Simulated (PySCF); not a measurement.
**AlH₃S₂ (charge +2): excited-state calculation**

AlH₃S₂, charge +2, computed with TDDFT CAM-B3LYP/def2-SVPD, vertical, gas phase, core orbitals frozen in the response (PySCF 2.14.0).

The geometry comes from this level: PBE0-D3(BJ)/def2-SVPD.

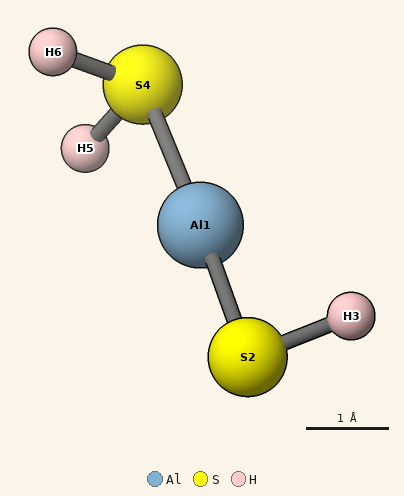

*The structure (ball-and-stick view, seen at a tilt; atoms are numbered from 1 in the order of the input). Sticks mark near contacts.*

Bond lengths as drawn: Al–S 2.11 to 2.35 Å and H–S 1.37 to 1.38 Å.

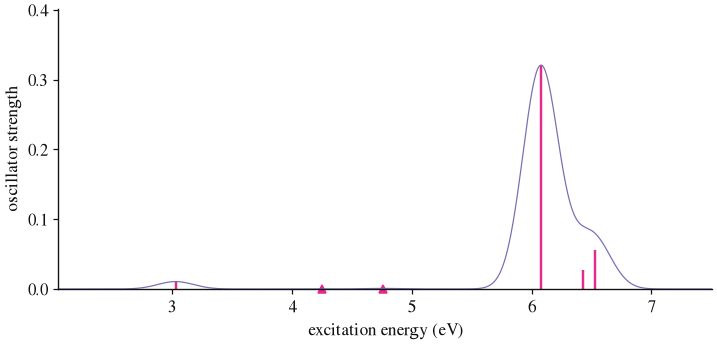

*Computed excitations as sticks (degenerate states added up, dark ones marked on the axis), with a Gaussian envelope of 0.35 eV full width at half maximum, scaled to the tallest.*

Of the 6 states the lowest lies at 3.03 eV (f = 0.011); the strongest line is at 6.08 eV, or 204 nm (f = 0.321).

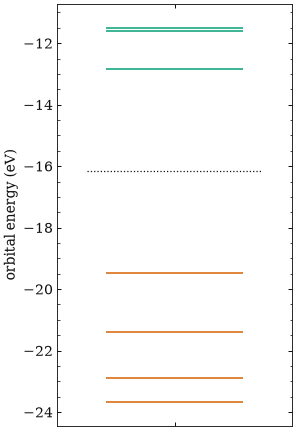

*Orbital energies near the frontier; the dotted line parts filled from empty levels, and levels within 0.02 eV of each other stand side by side.*

Highest filled −19.46 eV, lowest empty −12.83 eV, 6.63 eV apart.

The input that produced these results follows, with the program's output.

Input
```
{"job": {"kind": "uv", "xc": "CAM-B3LYP", "basis": "def2-SVPD", "nstates": 6, "ntriplets": 2}, "charge": 2, "multiplicity": 1, "parts": [{"atoms": "0-0", "charge": 3, "multiplicity": 1}, {"atoms": "1-2", "charge": -1, "multiplicity": 1}, {"atoms": "3-5", "charge": 0, "multiplicity": 1}]}
Al    -0.050567    -0.119865     0.240279
S      0.716116     1.459439    -0.922688
H      1.438316     0.595579    -1.707250
S     -0.888262    -1.810855     1.639813
H     -0.752838    -1.138607     2.832176
H     -2.226207    -1.531016     1.489672
```

The first line tells a small driver script what to run in PySCF; the rest is the geometry in Å.

Launched with:
```bash
OMP_NUM_THREADS=1 python <driver script> task.json out
```

What the program printed
```
coarse grid: 6736 points
cycle   1  E = -1039.3858869916  dE =  9.245e-01  |g| = 4.364e-01  |ddm| = 2.634e+00
cycle   2  E = -1039.4203537919  dE = -3.447e-02  |g| = 4.062e-01  |ddm| = 2.690e+00
cycle   3  E = -1039.4799447555  dE = -5.959e-02  |g| = 8.370e-02  |ddm| = 1.246e+00
cycle   4  E = -1039.4821877235  dE = -2.243e-03  |g| = 1.500e-02  |ddm| = 1.573e-01
cycle   5  E = -1039.4822799328  dE = -9.221e-05  |g| = 2.459e-03  |ddm| = 3.672e-02
cycle   6  E = -1039.4822846218  dE = -4.689e-06  |g| = 1.047e-03  |ddm| = 1.102e-02
final grid: 51504 points
cycle   7  E = -1039.5866188456  dE = -3.542e-06  |g| = 8.728e-04  |ddm| = 2.058e-02
cycle   8  E = -1039.5866190639  dE = -2.183e-07  |g| = 5.187e-04  |ddm| = 4.353e-03
cycle   9  E = -1039.5866191636  dE = -9.971e-08  |g| = 1.029e-04  |ddm| = 1.369e-03
cycle  10  E = -1039.5866191693  dE = -5.744e-09  |g| = 5.532e-05  |ddm| = 4.034e-04
cycle  11  E = -1039.5866191713  dE = -1.963e-09  |g| = 1.407e-05  |ddm| = 1.176e-04
cycle  12  E = -1039.5866191715  dE = -2.433e-10  |g| = 4.238e-06  |ddm| = 7.766e-05
converged SCF energy = -1039.5866191715

Static polarisability (au): isotropic 59.075, principal 43.089 44.520 89.615

Singlet excitations
state   eV       nm        f      main configurations
  1   3.0288    409.4   0.01073   H->L 0.99
  2   4.2495    291.8   0.00001   H->L+1 0.91
  3   4.7557    260.7   0.00086   H->L+2 0.68, H-1->L 0.24
  4   6.0762    204.0   0.32094   H-1->L 0.51, H-1->L+1 0.17, H->L+2 0.14
  5   6.4289    192.9   0.02747   H-1->L+1 0.50, H-1->L+2 0.41
  6   6.5298    189.9   0.05555   H-1->L+2 0.50, H-1->L+1 0.29

Triplet excitations (Tamm-Dancoff, eV): 2.5693 3.9564

== part 2 alone, relaxed ==
coarse grid: 2248 points
cycle   1  E = -398.6184034487  dE = -1.883e-01  |g| = 3.805e-01  |ddm| = 1.088e+00
cycle   2  E = -398.6289210336  dE = -1.052e-02  |g| = 4.103e-01  |ddm| = 1.111e+00
cycle   3  E = -398.6836866312  dE = -5.477e-02  |g| = 1.712e-02  |ddm| = 5.112e-01
cycle   4  E = -398.6837879553  dE = -1.013e-04  |g| = 5.092e-03  |ddm| = 3.627e-02
cycle   5  E = -398.6837975250  dE = -9.570e-06  |g| = 6.566e-04  |ddm| = 1.177e-02
final grid: 17120 points
cycle   6  E = -398.7188129979  dE = -6.222e-07  |g| = 4.019e-04  |ddm| = 3.951e-03
cycle   7  E = -398.7188130392  dE = -4.122e-08  |g| = 2.412e-04  |ddm| = 7.159e-04
cycle   8  E = -398.7188130604  dE = -2.124e-08  |g| = 2.052e-05  |ddm| = 2.662e-04
cycle   9  E = -398.7188130606  dE = -2.170e-10  |g| = 1.499e-05  |ddm| = 5.151e-05
converged SCF energy = -398.7188130606

Static polarisability (au): isotropic 44.750, principal 37.716 48.267 48.267

Singlet excitations
state   eV       nm        f      main configurations
  1   4.0847    303.5   0.10847   H->L 0.94
  2   4.0847    303.5   0.10847   H-1->L 0.94
  3   4.9227    251.9   0.01494   H->L+1 0.95
  4   4.9227    251.9   0.01494   H-1->L+1 0.95
  5   5.3883    230.1   0.00000   H->L+3 0.49, H-1->L+2 0.49
  6   5.4174    228.9   0.00000   H-1->L+2 0.50, H->L+3 0.50

Triplet excitations (Tamm-Dancoff, eV): 3.7856 3.7856

== part 3 alone, relaxed ==
coarse grid: 2864 points
cycle   1  E = -399.2320813470  dE = -1.276e-01  |g| = 1.682e-01  |ddm| = 1.363e+00
cycle   2  E = -399.2396811232  dE = -7.600e-03  |g| = 1.179e-01  |ddm| = 3.605e-01
cycle   3  E = -399.2439949174  dE = -4.314e-03  |g| = 7.684e-03  |ddm| = 1.632e-01
cycle   4  E = -399.2440238053  dE = -2.889e-05  |g| = 2.748e-03  |ddm| = 1.351e-02
cycle   5  E = -399.2440268349  dE = -3.030e-06  |g| = 5.360e-04  |ddm| = 3.709e-03
final grid: 22496 points
cycle   6  E = -399.2789839503  dE = -9.161e-07  |g| = 2.770e-04  |ddm| = 5.904e-03
cycle   7  E = -399.2789839758  dE = -2.542e-08  |g| = 1.191e-04  |ddm| = 5.065e-04
cycle   8  E = -399.2789839805  dE = -4.744e-09  |g| = 2.730e-05  |ddm| = 1.676e-04
cycle   9  E = -399.2789839808  dE = -3.444e-10  |g| = 8.718e-06  |ddm| = 5.047e-05
converged SCF energy = -399.2789839808

Static polarisability (au): isotropic 24.570, principal 24.236 24.540 24.935

Singlet excitations
state   eV       nm        f      main configurations
  1   6.0790    204.0   0.00000   H->L+1 0.98
  2   6.1266    202.4   0.06180   H->L 0.98
  3   7.8516    157.9   0.00000   H->L+2 0.98
  4   8.1098    152.9   0.00234   H->L+3 0.98
  5   8.6312    143.6   0.01711   H->L+4 0.88, H-1->L 0.10
  6   9.0294    137.3   0.11964   H->L+5 0.77, H->L+6 0.21

Triplet excitations (Tamm-Dancoff, eV): 5.5804 5.6724
```

Summary

| quantity | value |
| --- | --- |
| outcome | converged |
| total energy | −1039.586619 hartree |
| HOMO | −19.46 eV |
| LUMO | −12.83 eV |
| mean polarisability | 59.07 a.u. |
| lowest singlet excitation | 3.03 eV |
| hardware | 1 CPU thread, shared host |
| wall time | 5.2 s |
| peak memory | 0.48 GiB |

Hardware: one thread of Arm Neoverse V1. The machine was shared with other jobs.
